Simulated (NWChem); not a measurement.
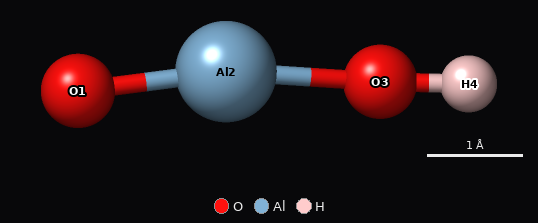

**Figure 1.** The starting structure (ball-and-stick view, seen on its broad side; atoms are numbered from 1 in the order of the input). Sticks mark near contacts.

## Geometry relaxation of AlHO2

- system: AlHO2, SMILES [O]=[Al][OH]
- method: S12h/6-31G*, RKS, dispersion own D3(0), DKH3 (NWChem 7.3.0)

The run did not end well. The atoms were displaced at random from an optimised geometry.

## Input
```python
from ase import Atoms
from ase.calculators.nwchem import NWChem
from ase.optimize import BFGS

system = Atoms(['O', 'Al', 'O', 'H'], positions=[
    [-1.534274, -1.454684, -0.711619],
    [-0.530586, -0.399870, -0.098179],
    [0.693850, 0.637580, 0.271548],
    [1.396263, 1.169131, 0.576665],
])

calc = NWChem(
    label='alho2',
    theory='dft',
    memory='2200 mb',
    basis='6-31G*',
    basispar='spherical',
    relativistic={'douglas-kroll': 'dk3'},
    dft={'xc': 's12h', 'mult': '1', 'grid': 'medium', 'convergence': 'energy 1e-05', 'mulliken': None, 'print': 'low'},
)
system.calc = calc

opt = BFGS(system, trajectory="opt.traj")
done = opt.run(fmax=0.05, steps=50)
print("converged:", done)
print(f"energy = {system.get_potential_energy():.6f} eV")
for s, p in zip(system.symbols, system.positions):
    print(f"{s:2s} {p[0]:11.6f} {p[1]:11.6f} {p[2]:11.6f}")
```

## File alho2.nwi
```
title "alho2"

permanent_dir alho2

scratch_dir alho2

start alho2

geometry units angstrom nocenter noautosym noautoz
  O  -1.5917821635015257e+00 -1.4701814094422123e+00 -6.8160843290037298e-01
  Al -4.7592798237201772e-01 -4.2735858823800787e-01 -1.7075132809255952e-01
  O  6.7644257830964849e-01 6.7171028050567461e-01 2.8476527669051421e-01
  H  1.4165163686197706e+00 1.1779928883954318e+00 6.0600637526326184e-01
end

memory 2200 mb

basis spherical noprint
   * library 6-31G*
end

relativistic
  douglas-kroll dk3
end
dft
  xc s12h
  mult 1
  grid medium
  convergence energy 1e-05
  mulliken
  print low
end

task dft gradient
```

Command:
```bash
export ASE_NWCHEM_COMMAND="nwchem PREFIX.nwi > PREFIX.nwo"
python run.py
```

## Trajectory as extended XYZ (Å, eV, eV/Å), 6 frames, from step=0 to step=5
```
4
Properties=species:S:1:pos:R:3:forces:R:3 step=0 energy=-10718.52785
O    -1.5343   -1.4547   -0.7116   -0.9043  -0.7577  -0.2838
Al   -0.5306   -0.3999   -0.0982    1.1037   0.7656   0.1730
O     0.6938    0.6376    0.2716   -0.8505  -0.4946  -0.2572
H     1.3963    1.1691    0.5767    0.6511   0.4866   0.3679
4
Properties=species:S:1:pos:R:3:forces:R:3 step=1 energy=-10718.52838
O    -1.5472   -1.4655   -0.7157    0.1209   0.2984   0.3191
Al   -0.5148   -0.3889   -0.0957   -0.9044  -1.1176  -0.7309
O     0.6817    0.6305    0.2679    1.3332   1.2380   0.5852
H     1.4056    1.1761    0.5819   -0.5497  -0.4188  -0.1735
4
Properties=species:S:1:pos:R:3:forces:R:3 step=2 energy=-10718.55235
O    -1.5478   -1.4646   -0.7138   -0.1568   0.0056   0.1469
Al   -0.5196   -0.3958   -0.1008    0.0153  -0.2765  -0.3513
O     0.6900    0.6387    0.2717    0.0052   0.1799   0.0715
H     1.4026    1.1738    0.5813    0.1364   0.0911   0.1329
4
Properties=species:S:1:pos:R:3:forces:R:3 step=3 energy=-10718.55709
O    -1.5513   -1.4651   -0.7115   -0.2251  -0.0755   0.0940
Al   -0.5187   -0.4002   -0.1068    0.2463  -0.0509  -0.2369
O     0.6901    0.6420    0.2730   -0.0955   0.0896   0.0374
H     1.4052    1.1756    0.5837    0.0742   0.0368   0.1054
4
Properties=species:S:1:pos:R:3:forces:R:3 step=4 energy=-10718.56899
O    -1.5687   -1.4702   -0.7032   -0.0890   0.0143   0.1124
Al   -0.5076   -0.4123   -0.1294    0.4698   0.2039  -0.0881
O     0.6893    0.6549    0.2784   -0.3803  -0.1684  -0.0848
H     1.4122    1.1797    0.5926   -0.0006  -0.0499   0.0605
4
Properties=species:S:1:pos:R:3:forces:R:3 step=5 energy=-10718.57510
O    -1.5800   -1.4715   -0.6948    0.0190   0.0798   0.1201
Al   -0.4954   -0.4198   -0.1474    0.4215   0.2225  -0.0335
O     0.6848    0.6627    0.2815   -0.2924  -0.1244  -0.0677
H     1.4159    1.1808    0.5991   -0.1480  -0.1778  -0.0189
```

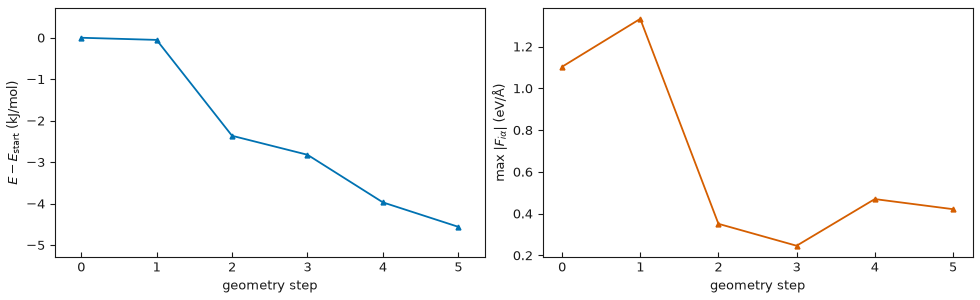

**Figure 2.** Progress of the relaxation, step by step (steps are counted from 0).

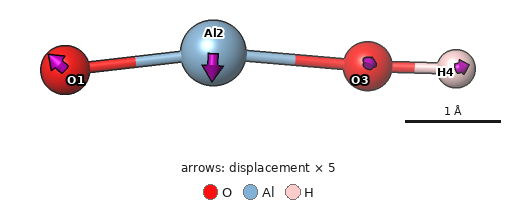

**Figure 3.** The starting structure with the displacements as pink arrows, magnified 5 times (ball-and-stick view, seen on its broad side). The two geometries are laid on each other by the best rigid fit. The run was cut off at its time limit before the relaxation converged, so the last structure is only a point on the way. Al2 moves most after the best rigid fit: 0.064 Å. By element the largest moves are Al 0.064 Å, O 0.052 Å, H 0.032 Å. Distances before and after: O1–Al2 1.580 → 1.607 Å, O3–H4 0.932 → 0.951 Å, Al2–O3 1.647 → 1.658 Å. Among the angles that change: O1–Al2–O3 168.5° → 174.8°. Over 5 geometry steps the energy falls by 4.56 kJ/mol. Largest force component: 1.1 eV/Å at the start, 0.42 eV/Å at the end. (Atoms are counted from 1 in the order of the input.)

## Outcome

```json
{"quantity": "outcome", "value": "stopped at the time limit"}
{"quantity": "hardware", "value": "1 thread of AMD EPYC (Zen 3), 24 GiB of memory available, shared host"}
{"quantity": "wall time", "value": "3.4 min"}
{"quantity": "peak memory", "value": "0.12 GiB"}
```

The run was cut off by its time limit, so the output is incomplete.
